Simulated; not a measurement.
**Molecular dynamics of ZnH3ClO (part 1 of 3)**

ZnH3ClO, computed with RKS PBE-D4/def2-SVP.

It belongs to a series of runs on one base structure; here: dynamics from the highest image of the converged band.

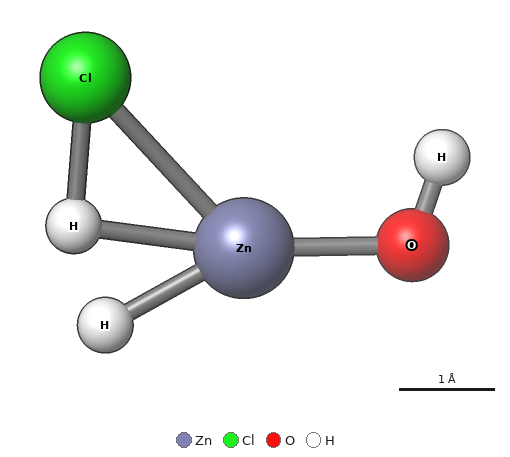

Figure 1. The structure as given in the input (ball-and-stick view, seen on its broad side). Sticks mark near contacts.

## The input
```yaml
crystal:
  periodic: [false, false, false]
  atoms:
    - { symbol: Zn, position_ang: [-0.775839, -0.263078, -0.165253] }
    - { symbol: Cl, position_ang: [0.295961, -0.119707, 2.07003] }
    - { symbol: O, position_ang: [-0.104458, -0.417275, -1.816919] }
    - { symbol: H, position_ang: [0.870216, -0.449162, -1.763238] }
    - { symbol: H, position_ang: [-2.059336, -0.141712, 0.899605] }
    - { symbol: H, position_ang: [-1.203942, -0.112667, 1.602075] }
basis:
  gaussian: { orbitals: def2-SVP }
hamiltonian:
  xc: pbe
  dispersion: d4
md:
  timestep: 0.5
  n_steps: 200
  ensemble: nve
  temperature: 100.0
  initial_velocities: maxwell_boltzmann
  seed: 7572
```

Run on 2 threads of Intel Xeon @ 2.60GHz (Ice Lake), 24 GiB of memory available, shared host.

Run as:
```bash
dft run input.yaml --threads 2 --pin off --max-ram 3072MiB --backend cpu --events-out ev --progress --plain --runs-dir out
```

## The program's output
```
Engine: dft, x86_64-unknown-linux-gnu
Functional definition: PBE
  parameter kappa = 0.804
  parameter beta = 0.06672455060314922
  exchange = pbe_x(kappa = kappa, mu = beta*pi^2/3)
  correlation = pbe_c(beta = beta)
870 factors; their error is unknown
mean field evaluation 1: about -63001.2907 eV, gradient 7.5e1 eV
mean field evaluation 2: about -62884.4377 eV, gradient 2.0e2 eV
mean field evaluation 4: about -63009.7296 eV, gradient 2.5e1 eV
mean field evaluation 8: about -63010.6728 eV, gradient 1.5e-1 eV
mean field evaluation 16: about -63010.6319 eV, gradient 2.4e-4 eV
mean field -63010.63188616 eV, -2315.5980116762 hartree, gradient 4.7e-5 eV, S^2 0.000000; 0 other end points of the search recorded, 0 dependent functions left out
the calculation of the forces begins
reference -63010.63192936 eV, -2315.5980132638 hartree; 29, 29 occupied and 49, 49 virtual orbitals, 870 factors
md step     0: t =     0.00 fs  T =   100.0 K  F+E_penalty+E_count = -63010.72626718 eV  E_kin = 0.051704 eV  conserved = -63010.67456318 eV  (26 SCF iters)
these checks for a lower state are left out or cut short: starts, cluster_reference, orbital_swaps, neighbouring_geometries, increment
870 factors; their error is unknown
mean field -63010.63133998 eV, -2315.5979916042 hartree, gradient 2.3e-5 eV, S^2 0.000000; 0 other end points of the search recorded, 0 dependent functions left out
the calculation of the forces begins
reference -63010.63138319 eV, -2315.5979931923 hartree; 29, 29 occupied and 49, 49 virtual orbitals, 870 factors
md step     1: t =     0.50 fs  T =    99.0 K  F+E_penalty+E_count = -63010.72576945 eV  E_kin = 0.051211 eV  conserved = -63010.67455799 eV  (30 SCF iters)
[... from here on the SCF iterations and repeated set-up lines of each step are left out, up to the last step ...]
md step     2: t =     1.00 fs  T =    96.6 K  F+E_penalty+E_count = -63010.72447895 eV  E_kin = 0.049935 eV  conserved = -63010.67454376 eV  (30 SCF iters)
md step     3: t =     1.50 fs  T =    93.0 K  F+E_penalty+E_count = -63010.72262162 eV  E_kin = 0.048095 eV  conserved = -63010.67452645 eV  (30 SCF iters)
md step     4: t =     2.00 fs  T =    88.9 K  F+E_penalty+E_count = -63010.72047276 eV  E_kin = 0.045960 eV  conserved = -63010.67451245 eV  (30 SCF iters)
md step     5: t =     2.50 fs  T =    84.6 K  F+E_penalty+E_count = -63010.71825663 eV  E_kin = 0.043751 eV  conserved = -63010.67450603 eV  (30 SCF iters)
md step     6: t =     3.00 fs  T =    80.4 K  F+E_penalty+E_count = -63010.71607945 eV  E_kin = 0.041572 eV  conserved = -63010.67450750 eV  (30 SCF iters)
md step     7: t =     3.50 fs  T =    76.2 K  F+E_penalty+E_count = -63010.71392156 eV  E_kin = 0.039407 eV  conserved = -63010.67451412 eV  (30 SCF iters)
md step     8: t =     4.00 fs  T =    71.9 K  F+E_penalty+E_count = -63010.71168607 eV  E_kin = 0.037166 eV  conserved = -63010.67452003 eV  (30 SCF iters)
md step     9: t =     4.50 fs  T =    67.2 K  F+E_penalty+E_count = -63010.70928785 eV  E_kin = 0.034768 eV  conserved = -63010.67451956 eV  (29 SCF iters)
md step    10: t =     5.00 fs  T =    62.3 K  F+E_penalty+E_count = -63010.70674149 eV  E_kin = 0.032232 eV  conserved = -63010.67450988 eV  (29 SCF iters)
md step    11: t =     5.50 fs  T =    57.5 K  F+E_penalty+E_count = -63010.70420489 eV  E_kin = 0.029713 eV  conserved = -63010.67449161 eV  (30 SCF iters)
md step    12: t =     6.00 fs  T =    53.2 K  F+E_penalty+E_count = -63010.70195618 eV  E_kin = 0.027484 eV  conserved = -63010.67447250 eV  (30 SCF iters)
md step    13: t =     6.50 fs  T =    50.0 K  F+E_penalty+E_count = -63010.70029359 eV  E_kin = 0.025834 eV  conserved = -63010.67445965 eV  (30 SCF iters)
md step    14: t =     7.00 fs  T =    48.3 K  F+E_penalty+E_count = -63010.69941740 eV  E_kin = 0.024959 eV  conserved = -63010.67445864 eV  (30 SCF iters)
md step    15: t =     7.50 fs  T =    48.1 K  F+E_penalty+E_count = -63010.69934400 eV  E_kin = 0.024874 eV  conserved = -63010.67446962 eV  (31 SCF iters)
md step    16: t =     8.00 fs  T =    49.2 K  F+E_penalty+E_count = -63010.69990329 eV  E_kin = 0.025416 eV  conserved = -63010.67448729 eV  (31 SCF iters)
md step    17: t =     8.50 fs  T =    50.9 K  F+E_penalty+E_count = -63010.70082022 eV  E_kin = 0.026316 eV  conserved = -63010.67450377 eV  (28 SCF iters)
md step    18: t =     9.00 fs  T =    52.8 K  F+E_penalty+E_count = -63010.70183604 eV  E_kin = 0.027323 eV  conserved = -63010.67451272 eV  (30 SCF iters)
md step    19: t =     9.50 fs  T =    54.7 K  F+E_penalty+E_count = -63010.70280703 eV  E_kin = 0.028295 eV  conserved = -63010.67451223 eV  (30 SCF iters)
md step    20: t =    10.00 fs  T =    56.5 K  F+E_penalty+E_count = -63010.70373613 eV  E_kin = 0.029231 eV  conserved = -63010.67450492 eV  (30 SCF iters)
md step    21: t =    10.50 fs  T =    58.5 K  F+E_penalty+E_count = -63010.70473204 eV  E_kin = 0.030236 eV  conserved = -63010.67449648 eV  (30 SCF iters)
md step    22: t =    11.00 fs  T =    60.8 K  F+E_penalty+E_count = -63010.70592230 eV  E_kin = 0.031429 eV  conserved = -63010.67449348 eV  (30 SCF iters)
md step    23: t =    11.50 fs  T =    63.6 K  F+E_penalty+E_count = -63010.70735948 eV  E_kin = 0.032862 eV  conserved = -63010.67449791 eV  (32 SCF iters)
md step    24: t =    12.00 fs  T =    66.6 K  F+E_penalty+E_count = -63010.70897041 eV  E_kin = 0.034460 eV  conserved = -63010.67451037 eV  (31 SCF iters)
md step    25: t =    12.50 fs  T =    69.7 K  F+E_penalty+E_count = -63010.71055553 eV  E_kin = 0.036028 eV  conserved = -63010.67452712 eV  (32 SCF iters)
md step    26: t =    13.00 fs  T =    72.2 K  F+E_penalty+E_count = -63010.71185010 eV  E_kin = 0.037308 eV  conserved = -63010.67454176 eV  (31 SCF iters)
md step    27: t =    13.50 fs  T =    73.6 K  F+E_penalty+E_count = -63010.71262182 eV  E_kin = 0.038074 eV  conserved = -63010.67454830 eV  (32 SCF iters)
md step    28: t =    14.00 fs  T =    73.9 K  F+E_penalty+E_count = -63010.71276513 eV  E_kin = 0.038222 eV  conserved = -63010.67454354 eV  (32 SCF iters)
md step    29: t =    14.50 fs  T =    73.1 K  F+E_penalty+E_count = -63010.71235023 eV  E_kin = 0.037821 eV  conserved = -63010.67452920 eV  (32 SCF iters)
md step    30: t =    15.00 fs  T =    71.7 K  F+E_penalty+E_count = -63010.71159687 eV  E_kin = 0.037086 eV  conserved = -63010.67451097 eV  (32 SCF iters)
md step    31: t =    15.50 fs  T =    70.2 K  F+E_penalty+E_count = -63010.71078087 eV  E_kin = 0.036284 eV  conserved = -63010.67449726 eV  (30 SCF iters)
md step    32: t =    16.00 fs  T =    68.9 K  F+E_penalty+E_count = -63010.71011184 eV  E_kin = 0.035618 eV  conserved = -63010.67449338 eV  (30 SCF iters)
md step    33: t =    16.50 fs  T =    68.0 K  F+E_penalty+E_count = -63010.70965047 eV  E_kin = 0.035151 eV  conserved = -63010.67449930 eV  (30 SCF iters)
md step    34: t =    17.00 fs  T =    67.3 K  F+E_penalty+E_count = -63010.70930752 eV  E_kin = 0.034798 eV  conserved = -63010.67450983 eV  (30 SCF iters)
md step    35: t =    17.50 fs  T =    66.5 K  F+E_penalty+E_count = -63010.70892407 eV  E_kin = 0.034407 eV  conserved = -63010.67451745 eV  (30 SCF iters)
md step    36: t =    18.00 fs  T =    65.5 K  F+E_penalty+E_count = -63010.70838634 eV  E_kin = 0.033870 eV  conserved = -63010.67451658 eV  (28 SCF iters)
md step    37: t =    18.50 fs  T =    64.2 K  F+E_penalty+E_count = -63010.70771167 eV  E_kin = 0.033205 eV  conserved = -63010.67450628 eV  (30 SCF iters)
md step    38: t =    19.00 fs  T =    63.0 K  F+E_penalty+E_count = -63010.70706342 eV  E_kin = 0.032573 eV  conserved = -63010.67449038 eV  (30 SCF iters)
md step    39: t =    19.50 fs  T =    62.3 K  F+E_penalty+E_count = -63010.70669188 eV  E_kin = 0.032216 eV  conserved = -63010.67447543 eV  (30 SCF iters)
md step    40: t =    20.00 fs  T =    62.6 K  F+E_penalty+E_count = -63010.70683196 eV  E_kin = 0.032364 eV  conserved = -63010.67446781 eV  (31 SCF iters)
md step    41: t =    20.50 fs  T =    64.1 K  F+E_penalty+E_count = -63010.70760364 eV  E_kin = 0.033132 eV  conserved = -63010.67447140 eV  (31 SCF iters)
md step    42: t =    21.00 fs  T =    66.7 K  F+E_penalty+E_count = -63010.70895337 eV  E_kin = 0.034468 eV  conserved = -63010.67448506 eV  (31 SCF iters)
md step    43: t =    21.50 fs  T =    69.9 K  F+E_penalty+E_count = -63010.71066373 eV  E_kin = 0.036159 eV  conserved = -63010.67450508 eV  (30 SCF iters)
md step    44: t =    22.00 fs  T =    73.3 K  F+E_penalty+E_count = -63010.71242125 eV  E_kin = 0.037897 eV  conserved = -63010.67452438 eV  (30 SCF iters)
md step    45: t =    22.50 fs  T =    76.2 K  F+E_penalty+E_count = -63010.71392530 eV  E_kin = 0.039389 eV  conserved = -63010.67453638 eV  (30 SCF iters)
md step    46: t =    23.00 fs  T =    78.2 K  F+E_penalty+E_count = -63010.71499054 eV  E_kin = 0.040453 eV  conserved = -63010.67453773 eV  (30 SCF iters)
md step    47: t =    23.50 fs  T =    79.4 K  F+E_penalty+E_count = -63010.71559865 eV  E_kin = 0.041069 eV  conserved = -63010.67453007 eV  (30 SCF iters)
md step    48: t =    24.00 fs  T =    80.0 K  F+E_penalty+E_count = -63010.71587131 eV  E_kin = 0.041353 eV  conserved = -63010.67451861 eV  (30 SCF iters)
md step    49: t =    24.50 fs  T =    80.2 K  F+E_penalty+E_count = -63010.71598010 eV  E_kin = 0.041468 eV  conserved = -63010.67451226 eV  (30 SCF iters)
md step    50: t =    25.00 fs  T =    80.3 K  F+E_penalty+E_count = -63010.71603079 eV  E_kin = 0.041517 eV  conserved = -63010.67451427 eV  (30 SCF iters)
md step    51: t =    25.50 fs  T =    80.2 K  F+E_penalty+E_count = -63010.71600355 eV  E_kin = 0.041481 eV  conserved = -63010.67452300 eV  (30 SCF iters)
md step    52: t =    26.00 fs  T =    79.8 K  F+E_penalty+E_count = -63010.71577644 eV  E_kin = 0.041244 eV  conserved = -63010.67453197 eV  (31 SCF iters)
md step    53: t =    26.50 fs  T =    78.7 K  F+E_penalty+E_count = -63010.71522361 eV  E_kin = 0.040690 eV  conserved = -63010.67453364 eV  (30 SCF iters)
md step    54: t =    27.00 fs  T =    77.0 K  F+E_penalty+E_count = -63010.71433007 eV  E_kin = 0.039806 eV  conserved = -63010.67452377 eV  (31 SCF iters)
md step    55: t =    27.50 fs  T =    75.0 K  F+E_penalty+E_count = -63010.71325718 eV  E_kin = 0.038753 eV  conserved = -63010.67450375 eV  (27 SCF iters)
md step    56: t =    28.00 fs  T =    73.2 K  F+E_penalty+E_count = -63010.71232287 eV  E_kin = 0.037843 eV  conserved = -63010.67447960 eV  (30 SCF iters)
md step    57: t =    28.50 fs  T =    72.4 K  F+E_penalty+E_count = -63010.71190678 eV  E_kin = 0.037447 eV  conserved = -63010.67445966 eV  (22 SCF iters)
md step    58: t =    29.00 fs  T =    73.2 K  F+E_penalty+E_count = -63010.71232178 eV  E_kin = 0.037871 eV  conserved = -63010.67445089 eV  (22 SCF iters)
md step    59: t =    29.50 fs  T =    75.9 K  F+E_penalty+E_count = -63010.71370566 eV  E_kin = 0.039249 eV  conserved = -63010.67445627 eV  (22 SCF iters)
md step    60: t =    30.00 fs  T =    80.3 K  F+E_penalty+E_count = -63010.71597432 eV  E_kin = 0.041501 eV  conserved = -63010.67447377 eV  (22 SCF iters)
md step    61: t =    30.50 fs  T =    85.8 K  F+E_penalty+E_count = -63010.71885382 eV  E_kin = 0.044357 eV  conserved = -63010.67449704 eV  (22 SCF iters)
md step    62: t =    31.00 fs  T =    91.8 K  F+E_penalty+E_count = -63010.72198019 eV  E_kin = 0.047462 eV  conserved = -63010.67451773 eV  (31 SCF iters)
md step    63: t =    31.50 fs  T =    97.7 K  F+E_penalty+E_count = -63010.72502988 eV  E_kin = 0.050501 eV  conserved = -63010.67452877 eV  (31 SCF iters)
md step    64: t =    32.00 fs  T =   103.1 K  F+E_penalty+E_count = -63010.72782869 eV  E_kin = 0.053301 eV  conserved = -63010.67452759 eV  (31 SCF iters)
md step    65: t =    32.50 fs  T =   108.1 K  F+E_penalty+E_count = -63010.73039067 eV  E_kin = 0.055873 eV  conserved = -63010.67451748 eV  (31 SCF iters)
md step    66: t =    33.00 fs  T =   112.9 K  F+E_penalty+E_count = -63010.73286695 eV  E_kin = 0.058361 eV  conserved = -63010.67450600 eV  (31 SCF iters)
md step    67: t =    33.50 fs  T =   117.8 K  F+E_penalty+E_count = -63010.73542912 eV  E_kin = 0.060928 eV  conserved = -63010.67450095 eV  (32 SCF iters)
md step    68: t =    34.00 fs  T =   123.1 K  F+E_penalty+E_count = -63010.73815012 eV  E_kin = 0.063644 eV  conserved = -63010.67450580 eV  (31 SCF iters)
md step    69: t =    34.50 fs  T =   128.5 K  F+E_penalty+E_count = -63010.74095058 eV  E_kin = 0.066433 eV  conserved = -63010.67451805 eV  (31 SCF iters)
md step    70: t =    35.00 fs  T =   133.7 K  F+E_penalty+E_count = -63010.74363917 eV  E_kin = 0.069109 eV  conserved = -63010.67453043 eV  (30 SCF iters)
md step    71: t =    35.50 fs  T =   138.3 K  F+E_penalty+E_count = -63010.74602269 eV  E_kin = 0.071487 eV  conserved = -63010.67453560 eV  (31 SCF iters)
md step    72: t =    36.00 fs  T =   142.1 K  F+E_penalty+E_count = -63010.74801951 eV  E_kin = 0.073490 eV  conserved = -63010.67452993 eV  (32 SCF iters)
md step    73: t =    36.50 fs  T =   145.4 K  F+E_penalty+E_count = -63010.74971611 eV  E_kin = 0.075201 eV  conserved = -63010.67451516 eV  (31 SCF iters)
md step    74: t =    37.00 fs  T =   148.6 K  F+E_penalty+E_count = -63010.75134149 eV  E_kin = 0.076844 eV  conserved = -63010.67449709 eV  (27 SCF iters)
md step    75: t =    37.50 fs  T =   152.2 K  F+E_penalty+E_count = -63010.75317707 eV  E_kin = 0.078694 eV  conserved = -63010.67448279 eV  (23 SCF iters)
md step    76: t =    38.00 fs  T =   156.6 K  F+E_penalty+E_count = -63010.75544605 eV  E_kin = 0.080968 eV  conserved = -63010.67447762 eV  (24 SCF iters)
md step    77: t =    38.50 fs  T =   162.0 K  F+E_penalty+E_count = -63010.75822910 eV  E_kin = 0.083746 eV  conserved = -63010.67448317 eV  (31 SCF iters)
md step    78: t =    39.00 fs  T =   168.2 K  F+E_penalty+E_count = -63010.76143894 eV  E_kin = 0.086942 eV  conserved = -63010.67449676 eV  (30 SCF iters)
md step    79: t =    39.50 fs  T =   174.7 K  F+E_penalty+E_count = -63010.76486328 eV  E_kin = 0.090350 eV  conserved = -63010.67451329 eV  (31 SCF iters)
md step    80: t =    40.00 fs  T =   181.3 K  F+E_penalty+E_count = -63010.76825481 eV  E_kin = 0.093731 eV  conserved = -63010.67452428 eV  (30 SCF iters)
md step    81: t =    40.50 fs  T =   187.4 K  F+E_penalty+E_count = -63010.77144267 eV  E_kin = 0.096917 eV  conserved = -63010.67452579 eV  (30 SCF iters)
md step    82: t =    41.00 fs  T =   193.2 K  F+E_penalty+E_count = -63010.77440190 eV  E_kin = 0.099884 eV  conserved = -63010.67451775 eV  (30 SCF iters)
md step    83: t =    41.50 fs  T =   198.7 K  F+E_penalty+E_count = -63010.77725549 eV  E_kin = 0.102750 eV  conserved = -63010.67450506 eV  (30 SCF iters)
md step    84: t =    42.00 fs  T =   204.4 K  F+E_penalty+E_count = -63010.78019852 eV  E_kin = 0.105703 eV  conserved = -63010.67449536 eV  (30 SCF iters)
md step    85: t =    42.50 fs  T =   210.6 K  F+E_penalty+E_count = -63010.78338116 eV  E_kin = 0.108886 eV  conserved = -63010.67449485 eV  (30 SCF iters)
md step    86: t =    43.00 fs  T =   217.2 K  F+E_penalty+E_count = -63010.78681305 eV  E_kin = 0.112309 eV  conserved = -63010.67450380 eV  (30 SCF iters)
md step    87: t =    43.50 fs  T =   224.0 K  F+E_penalty+E_count = -63010.79034903 eV  E_kin = 0.115830 eV  conserved = -63010.67451933 eV  (30 SCF iters)
md step    88: t =    44.00 fs  T =   230.6 K  F+E_penalty+E_count = -63010.79375403 eV  E_kin = 0.119221 eV  conserved = -63010.67453308 eV  (30 SCF iters)
md step    89: t =    44.50 fs  T =   236.5 K  F+E_penalty+E_count = -63010.79682261 eV  E_kin = 0.122284 eV  conserved = -63010.67453841 eV  (30 SCF iters)
md step    90: t =    45.00 fs  T =   241.7 K  F+E_penalty+E_count = -63010.79947751 eV  E_kin = 0.124944 eV  conserved = -63010.67453347 eV  (29 SCF iters)
md step    91: t =    45.50 fs  T =   246.2 K  F+E_penalty+E_count = -63010.80179965 eV  E_kin = 0.127278 eV  conserved = -63010.67452138 eV  (29 SCF iters)
md step    92: t =    46.00 fs  T =   250.4 K  F+E_penalty+E_count = -63010.80398090 eV  E_kin = 0.129473 eV  conserved = -63010.67450839 eV  (29 SCF iters)
md step    93: t =    46.50 fs  T =   254.8 K  F+E_penalty+E_count = -63010.80622672 eV  E_kin = 0.131726 eV  conserved = -63010.67450094 eV  (27 SCF iters)
md step    94: t =    47.00 fs  T =   259.5 K  F+E_penalty+E_count = -63010.80865583 eV  E_kin = 0.134153 eV  conserved = -63010.67450284 eV  (29 SCF iters)
```

Cost: the PBE-D4/def2-SVP dynamics run behind this (6 atoms in its input) needed 2.8 min (wall time) on 2 threads of Intel Xeon at 2.6 GHz (Ice Lake). The machine was shared with other jobs. The program was a development build.
